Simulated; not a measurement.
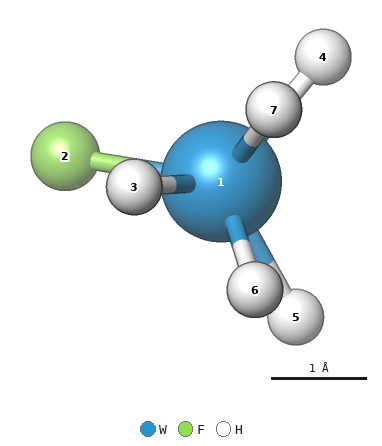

Figure 1. The starting structure (ball-and-stick view, seen at a tilt; atoms are numbered from 1 in the order of the input). Sticks mark near contacts.

## Nudged elastic band of WH₅F

- system: WH₅F
- method: RKS PBE-D4/def2-SVP

One setting was made poor on purpose. It belongs to a series of runs on one base structure; here: band between the two ends. Figures and captions count atoms from 1; the log counts them from 0 in places.

## The input
```yaml
crystal:
  periodic: [false, false, false]
  atoms:
    - { symbol: W, position_ang: [-0.017889, 0.184163, 0.38565] }
    - { symbol: F, position_ang: [0.700093, 0.368131, 2.103307] }
    - { symbol: H, position_ang: [1.328491, -0.74442, 0.093052] }
    - { symbol: H, position_ang: [-0.169891, 1.680235, -0.42556] }
    - { symbol: H, position_ang: [-1.547303, -0.577506, 0.39279] }
    - { symbol: H, position_ang: [-0.154271, -1.236433, -0.52198] }
    - { symbol: H, position_ang: [0.800371, 0.325829, -1.087758] }
basis:
  gaussian: { orbitals: def2-SVP }
hamiltonian:
  xc: pbe
  dispersion: d4
neb:
  order_check: false
  images: 5
  f_tol: 0.2
  max_iterations: 60
  final_atoms:
    - { symbol: W, position_ang: [0.1674875, -0.00949271, 0.37988365] }
    - { symbol: F, position_ang: [0.41135183, -0.07718701, 2.20216545] }
    - { symbol: H, position_ang: [1.53770703, 0.42889079, -0.50933074] }
    - { symbol: H, position_ang: [0.14215429, 1.54671822, -0.28178954] }
    - { symbol: H, position_ang: [-1.34835862, 0.55196573, -0.11700805] }
    - { symbol: H, position_ang: [0.90705805, -1.25924715, -0.48681241] }
    - { symbol: H, position_ang: [-0.87779907, -1.18164887, -0.24760735] }
  initial_path:
    images:
      - { positions_ang: [[-0.017889, 0.184163, 0.38565], [0.700093, 0.368131, 2.103307], [1.328491, -0.74442, 0.093052], [-0.169891, 1.680235, -0.42556], [-1.547303, -0.577506, 0.39279], [-0.154271, -1.236433, -0.52198], [0.800371, 0.325829, -1.087758]] }
      - { positions_ang: [[-0.01017352, 0.12507514, 0.25547054], [0.75464523, 0.21247502, 2.02011219], [1.45305739, -0.50430785, 0.35965507], [-0.12047145, 1.69454466, -0.24864991], [-1.60262509, -0.39023657, 0.23773283], [-0.09213159, -1.39407705, -0.38630234], [0.55730002, 0.25652565, -1.29851737]] }
      - { positions_ang: [[-0.00245804, 0.06598727, 0.12529108], [0.80919746, 0.05681905, 1.93691738], [1.57762377, -0.2641957, 0.62625815], [-0.0710519, 1.70885431, -0.07173982], [-1.65794717, -0.20296713, 0.08267565], [-0.02999218, -1.5517211, -0.25062469], [0.31422905, 0.1872223, -1.50927675]] }
      - { positions_ang: [[0.00525745, 0.00689941, -0.00488838], [0.86374969, -0.09883693, 1.85372257], [1.70219016, -0.02408354, 0.89286122], [-0.02163234, 1.72316397, 0.10517027], [-1.71326926, -0.0156977, -0.07238152], [0.03214724, -1.70936515, -0.11494703], [0.07115807, 0.11791895, -1.72003612]] }
      - { positions_ang: [[0.05933413, 0.00143537, 0.12336896], [0.7129504, -0.09162029, 1.96987019], [1.64736245, 0.1269079, 0.4254639], [0.0329632, 1.66434872, -0.02381633], [-1.59163238, 0.17352344, -0.08725703], [0.32378417, -1.55932582, -0.23890216], [-0.24516098, -0.31527032, -1.22922653]] }
      - { positions_ang: [[0.11341081, -0.00402867, 0.25162631], [0.56215111, -0.08440365, 2.08601782], [1.59253474, 0.27789934, -0.04193342], [0.08755874, 1.60553347, -0.15280294], [-1.4699955, 0.36274458, -0.10213254], [0.61542111, -1.40928648, -0.36285729], [-0.56148002, -0.7484596, -0.73841694]] }
      - { positions_ang: [[0.1674875, -0.00949271, 0.37988365], [0.41135183, -0.07718701, 2.20216545], [1.53770703, 0.42889079, -0.50933074], [0.14215429, 1.54671822, -0.28178954], [-1.34835862, 0.55196573, -0.11700805], [0.90705805, -1.25924715, -0.48681241], [-0.87779907, -1.18164887, -0.24760735]] }
```

Run on 1 thread of Arm Neoverse V2, 24 GiB of memory available, shared host.

Run as:
```bash
dft run input.yaml --threads 1 --pin off --max-ram 2048MiB --backend cpu --events-out ev --progress --plain --runs-dir out
```

## What the program printed
```
Engine: dft, aarch64-unknown-linux-gnu
Functional definition: PBE
  parameter kappa = 0.804
  parameter beta = 0.06672455060314922
  exchange = pbe_x(kappa = kappa, mu = beta*pi^2/3)
  correlation = pbe_c(beta = beta)
745 factors; their error is unknown
mean field evaluation 1: about -4616.9688 eV, gradient 3.1e1 eV
mean field evaluation 2: about -4609.2217 eV, gradient 7.5e1 eV
mean field evaluation 4: about -4618.9895 eV, gradient 5.1e0 eV
mean field evaluation 8: about -4619.0595 eV, gradient 4.7e-2 eV
mean field evaluation 16: about -4619.0197 eV, gradient 2.9e-5 eV
mean field -4619.01974101 eV, -169.7458445981 hartree, gradient 2.9e-5 eV, S^2 0.000000; 0 other end points of the search recorded, 0 dependent functions left out
the calculation of the forces begins
reference -4619.01979831 eV, -169.7458467039 hartree; 14, 14 occupied and 57, 57 virtual orbitals, 745 factors
745 factors; their error is unknown
mean field -4619.53852551 eV, -169.7649095769 hartree, gradient 7.2e-5 eV, S^2 0.000000; 0 other end points of the search recorded, 0 dependent functions left out
[... from here on the field's lines of each further geometry are left out, up to the last ...]
NEB iter   1: max|band force component| = 1.504e1 eV/Å  barrier→ = 7.2518 eV  barrier← = 7.7710 eV  Δτ_max = 0.2000 Å  (566 SCF iters)
NEB iter   2: max|band force component| = 1.065e1 eV/Å  barrier→ = 6.2375 eV  barrier← = 6.7567 eV  Δτ_max = 0.1620 Å  (209 SCF iters)
NEB iter   3: max|band force component| = 5.284e0 eV/Å  barrier→ = 5.0165 eV  barrier← = 5.5356 eV  Δτ_max = 0.2000 Å  (199 SCF iters)
NEB iter   4: max|band force component| = 3.671e0 eV/Å  barrier→ = 3.8951 eV  barrier← = 4.4143 eV  Δτ_max = 0.2000 Å  (190 SCF iters)
NEB iter   5: max|band force component| = 4.020e0 eV/Å  barrier→ = 2.7200 eV  barrier← = 3.2391 eV  Δτ_max = 0.2000 Å  (189 SCF iters)
NEB iter   6: max|band force component| = 3.052e0 eV/Å  barrier→ = 1.7638 eV  barrier← = 2.2830 eV  Δτ_max = 0.2000 Å  (181 SCF iters)
NEB iter   7: max|band force component| = 1.665e0 eV/Å  barrier→ = 0.9711 eV  barrier← = 1.4903 eV  Δτ_max = 0.2000 Å  (181 SCF iters)
NEB iter   8: max|band force component| = 1.687e0 eV/Å  barrier→ = 0.9520 eV  barrier← = 1.4712 eV  Δτ_max = 0.1013 Å  (170 SCF iters)
NEB iter   9: max|band force component| = 1.285e0 eV/Å  barrier→ = 0.9176 eV  barrier← = 1.4368 eV  Δτ_max = 0.1000 Å  (171 SCF iters)
NEB iter  10: max|band force component| = 4.831e-1 eV/Å  barrier→ = 0.8271 eV  barrier← = 1.3463 eV  CI = image 4  Δτ_max = 0.1550 Å  (165 SCF iters)
NEB iter  11: max|band force component| = 6.190e-1 eV/Å  barrier→ = 0.8037 eV  barrier← = 1.3228 eV  CI = image 4  Δτ_max = 0.0790 Å  (168 SCF iters)
NEB iter  12: max|band force component| = 5.153e-1 eV/Å  barrier→ = 0.7946 eV  barrier← = 1.3138 eV  CI = image 4  Δτ_max = 0.0803 Å  (154 SCF iters)
NEB iter  13: max|band force component| = 4.027e-1 eV/Å  barrier→ = 0.7904 eV  barrier← = 1.3096 eV  CI = image 4  Δτ_max = 0.0800 Å  (159 SCF iters)
NEB iter  14: max|band force component| = 4.184e-1 eV/Å  barrier→ = 0.7862 eV  barrier← = 1.3054 eV  CI = image 4  Δτ_max = 0.0794 Å  (159 SCF iters)
NEB iter  15: max|band force component| = 4.396e-1 eV/Å  barrier→ = 0.7835 eV  barrier← = 1.3027 eV  CI = image 4  Δτ_max = 0.0800 Å  (151 SCF iters)
NEB iter  16: max|band force component| = 3.825e-1 eV/Å  barrier→ = 0.7824 eV  barrier← = 1.3016 eV  CI = image 4  Δτ_max = 0.0807 Å  (151 SCF iters)
NEB iter  17: max|band force component| = 3.231e-1 eV/Å  barrier→ = 0.7817 eV  barrier← = 1.3009 eV  CI = image 4  Δτ_max = 0.0808 Å  (153 SCF iters)
NEB iter  18: max|band force component| = 2.142e-1 eV/Å  barrier→ = 0.7813 eV  barrier← = 1.3005 eV  CI = image 4  Δτ_max = 0.0795 Å  (142 SCF iters)
NEB iter  19: max|band force component| = 3.584e-1 eV/Å  barrier→ = 0.7809 eV  barrier← = 1.3001 eV  CI = image 4  Δτ_max = 0.0394 Å  (160 SCF iters)
the calculation of the forces begins
reference -4619.01771406 eV, -169.7457701092 hartree; 14, 14 occupied and 57, 57 virtual orbitals, 745 factors
745 factors; their error is unknown
mean field -4618.23836944 eV, -169.7171297225 hartree, gradient 2.9e-5 eV, S^2 0.000000; 1 other end points of the search recorded, 0 dependent functions left out
the calculation of the forces begins
reference -4618.23842592 eV, -169.7171317981 hartree; 14, 14 occupied and 57, 57 virtual orbitals, 745 factors
NEB iter  20: max|band force component| = 8.712e-2 eV/Å  barrier→ = 0.7818 eV  barrier← = 1.3010 eV  CI = image 4  Δτ_max = 0.0000 Å  (294 SCF iters)
```

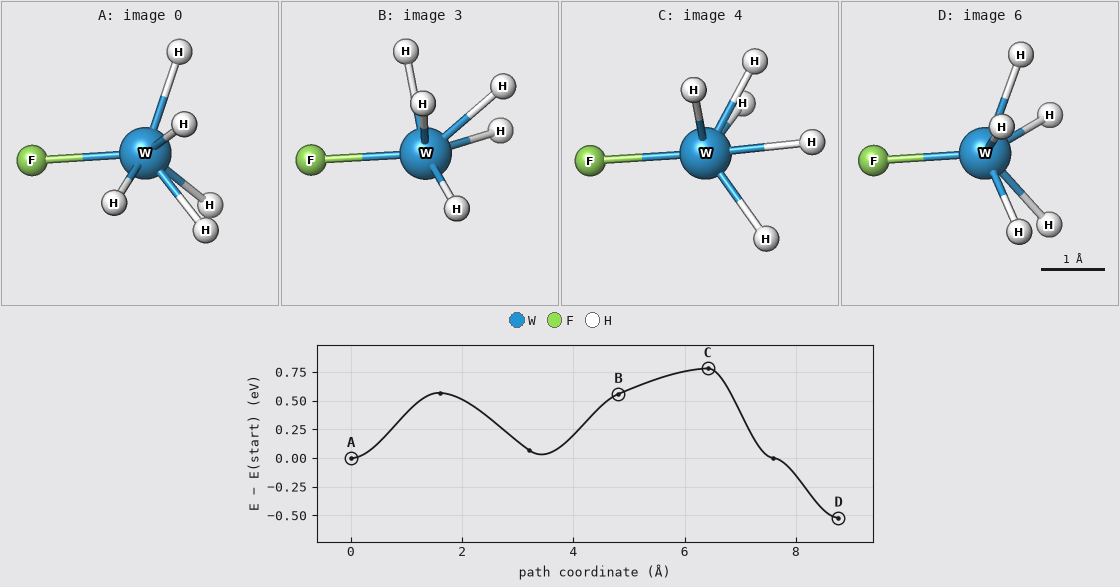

Figure 2. Images of the last band (counted from 0; ball-and-stick, seen at a tilt) above the energy along the path; the line is a cubic interpolation that uses the forces. The highest image is number 4, 0.782 eV above the start and 1.301 eV above the end (the climbing image); the end lies 0.519 eV below the start. The path is 8.76 Å long. The band converged in 20 iterations.

```
Total energy: -4618.34798316 eV, -169.7211579526 hartree
Atom 0 at     0.192759    -0.255049     0.445206 Å, force     0.023912     0.027794    -0.027066 eV/Å
Atom 1 at     0.376164    -0.211864     2.343234 Å, force    -0.012930     0.010501     0.017220 eV/Å
Atom 2 at     1.473427     0.770656     0.057231 Å, force     0.005038    -0.041981    -0.005700 eV/Å
Atom 3 at    -0.040807     1.132726    -0.440968 Å, force     0.007678    -0.000173    -0.001586 eV/Å
Atom 4 at    -1.317970     0.478116     0.324545 Å, force    -0.026482    -0.022914     0.014826 eV/Å
Atom 5 at     0.245368    -1.689536    -0.477108 Å, force     0.014383    -0.013103     0.015370 eV/Å
Atom 6 at     0.010660    -0.225049    -1.312639 Å, force    -0.011599     0.039877    -0.013064 eV/Å
Dipole moment:     0.028870    -0.155124     0.121201 e Å
this run last wrote the band of iteration 20 to [file]
```

## The last band as extended XYZ (Å, eV, eV/Å)
```
7
Properties=species:S:1:pos:R:3:forces:R:3 image=0 energy=-4619.12973
W    -0.0179    0.1842    0.3856   -0.0070   0.0025   0.0058
F     0.7001    0.3681    2.1033   -0.0040   0.0005  -0.0062
H     1.3285   -0.7444    0.0931    0.0066  -0.0031  -0.0035
H    -0.1699    1.6802   -0.4256    0.0011  -0.0038   0.0027
H    -1.5473   -0.5775    0.3928    0.0031   0.0042  -0.0001
H    -0.1543   -1.2364   -0.5220    0.0003  -0.0020   0.0016
H     0.8004    0.3258   -1.0878   -0.0001   0.0017  -0.0002
7
Properties=species:S:1:pos:R:3:forces:R:3 image=1 energy=-4618.56115
W    -0.1408    0.3198    0.5112   -0.0021   0.0068  -0.0069
F     0.6223   -0.1257    2.1874   -0.0014  -0.0093   0.0079
H     1.3502   -0.0710   -0.0988   -0.0034   0.0141  -0.0098
H     0.4193    1.6207   -0.4440    0.0075  -0.0033   0.0052
H    -1.5030   -0.5106   -0.0930   -0.0039   0.0089  -0.0060
H     0.1989   -1.2248    0.0227    0.0144  -0.0062   0.0117
H    -0.0071   -0.0084   -1.1459   -0.0110  -0.0110  -0.0021
7
Properties=species:S:1:pos:R:3:forces:R:3 image=2 energy=-4619.06141
W    -0.0351    0.2137    0.4140    0.0389  -0.3697  -0.0616
F     0.1400   -0.4954    2.1424   -0.1438   0.3181   0.0848
H     1.2294    0.2802   -0.6908   -0.0572   0.0851  -0.1766
H     0.6826    1.7578    0.1185   -0.0838  -0.1825   0.1994
H    -1.6306    0.0810   -0.1740   -0.0846   0.2320   0.0334
H     0.8457   -1.1322    0.1058    0.3637  -0.1428  -0.0690
H    -0.2924   -0.7052   -0.9765   -0.0332   0.0598  -0.0105
7
Properties=species:S:1:pos:R:3:forces:R:3 image=3 energy=-4618.57072
W    -0.1276   -0.2838    0.4494   -0.0436   0.0104   0.0369
F     0.2616    0.0742    2.2642    0.0164   0.1028  -0.0380
H     1.3129    0.0072   -0.3233    0.0068  -0.2228  -0.1536
H     0.5064    1.2295    0.1880    0.0788   0.0331   0.2338
H    -1.6148    0.2337   -0.2249   -0.0283  -0.0793  -0.1422
H     0.6482   -1.6182   -0.2845    0.1088   0.0111   0.0484
H    -0.0472    0.3574   -1.1294   -0.1389   0.1448   0.0147
7
Properties=species:S:1:pos:R:3:forces:R:3 image=4 energy=-4618.34793
W     0.1928   -0.2550    0.4452    0.0239   0.0278  -0.0271
F     0.3762   -0.2119    2.3432   -0.0129   0.0105   0.0172
H     1.4734    0.7707    0.0572    0.0050  -0.0420  -0.0057
H    -0.0408    1.1327   -0.4410    0.0077  -0.0002  -0.0016
H    -1.3180    0.4781    0.3245   -0.0265  -0.0229   0.0148
H     0.2454   -1.6895   -0.4771    0.0144  -0.0131   0.0154
H     0.0107   -0.2250   -1.3126   -0.0116   0.0399  -0.0131
7
Properties=species:S:1:pos:R:3:forces:R:3 image=5 energy=-4619.12767
W     0.3413   -0.1111    0.3571    0.0037   0.0026  -0.0051
F     0.1806   -0.2228    2.2122   -0.0145  -0.0097  -0.0038
H     1.6916    0.8036   -0.1462    0.0118   0.0016  -0.0025
H     0.0210    1.2610   -0.5862    0.0046   0.0080  -0.0027
H    -1.1897    0.5392    0.2850    0.0039   0.0052  -0.0040
H     0.6742   -1.6105   -0.3901    0.0180   0.0053  -0.0023
H    -0.7793   -0.6594   -0.7923   -0.0275  -0.0129   0.0204
7
Properties=species:S:1:pos:R:3:forces:R:3 image=6 energy=-4619.64890
W     0.1675   -0.0095    0.3799   -0.0039   0.0058   0.0112
F     0.4114   -0.0772    2.2022   -0.0013  -0.0003  -0.0125
H     1.5377    0.4289   -0.5093   -0.0016   0.0000   0.0004
H     0.1422    1.5467   -0.2818    0.0058  -0.0005   0.0021
H    -1.3484    0.5520   -0.1170    0.0000  -0.0029  -0.0021
H     0.9071   -1.2592   -0.4868   -0.0017   0.0005  -0.0026
H    -0.8778   -1.1816   -0.2476    0.0027  -0.0026   0.0035
```

## Results in brief

```csv
quantity,value
outcome,converged
"highest image above the start",0.782 eV
"highest image above the end",1.301 eV
wall time,3 min
peak memory,0.13 GiB
```

## Remarks

A deliberately poor setting: loose force. Whether the highest image is a saddle point, and of what order, was not checked.
